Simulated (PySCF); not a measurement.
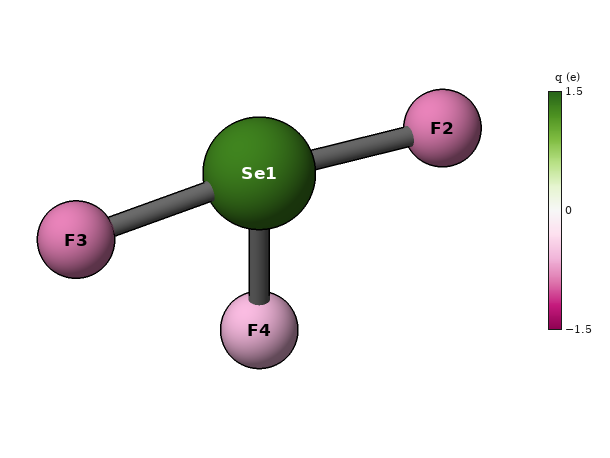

Atoms are coloured by their atomic polar tensor charges. Charge −1, singlet. Computed geometry: PBE0/def2-SVPD optimisation. Method: RKS-based PBE0, Se def2-SVPD, F def2-SVPD; non-relativistic; density fitting (PySCF 2.14.0).

Give the atomic polar tensor charges atom by atom.

| atom | value (e) |
| --- | --- |
| Se1 | 1.32 |
| F2 | −0.86 |
| F3 | −0.86 |
| F4 | −0.60 |

Timing: the PySCF run behind this (4 atoms in its input) took 64 s of wall time on 2 threads of Arm Neoverse N1. The host was shared with other jobs, which can slow a run.
